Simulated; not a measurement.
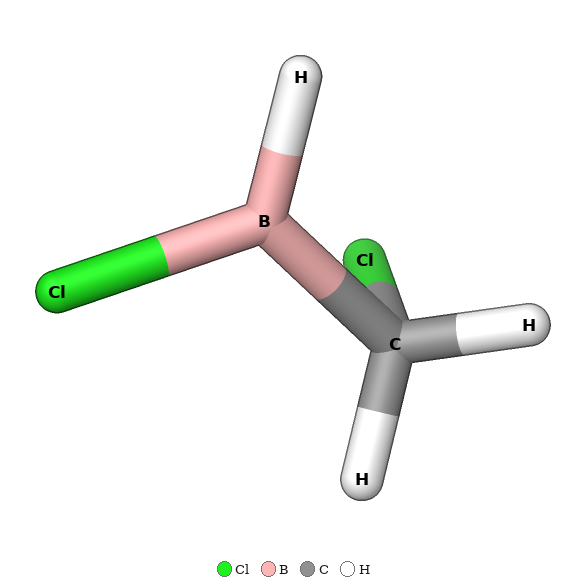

The geometry was computed by an optimisation with PBE0-D4/def2-TZVP. No frequency run is at hand to confirm it as a minimum. Level of theory: RKS PBE0-D4/def2-TZVPP.

### What is the HOMO energy (Kohn–Sham orbital)?

−8.44 eV.

### Give the dispersion correction at this level.

−12.4 kJ/mol.

### What is the LUMO energy (Kohn–Sham orbital)?

−1.63 eV.

The PBE0-D4/def2-TZVPP run behind this (7 atoms in its input) took 3 s (wall time) on 2 threads of Arm Neoverse V1. The host was shared with other jobs. The program was a development build.
